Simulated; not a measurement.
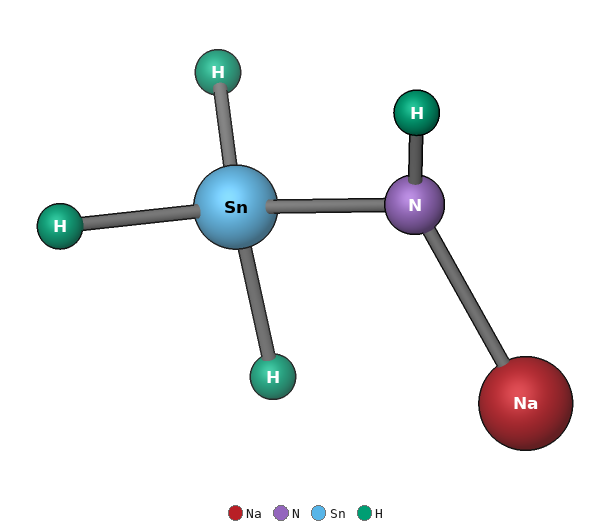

The computed structure is the end point of a PBE0-D4/def2-TZVP optimisation. No frequency run is at hand to confirm it as a minimum. Method: RKS PBE0-D4/def2-TZVPP, core potentials on Sn.

What is the HOMO energy (Kohn–Sham orbital)?

Answer. −4.92 eV.

What is the LUMO energy (Kohn–Sham orbital)?

Answer. −1.39 eV.

What is the dispersion correction?

Answer. −11.0 kJ/mol.

Timing: the PBE0-D4/def2-TZVPP run behind this (7 atoms in its input) took 2.8 s on 2 threads of Intel Xeon Platinum 8259CL. The host was shared, and the program was a development build.
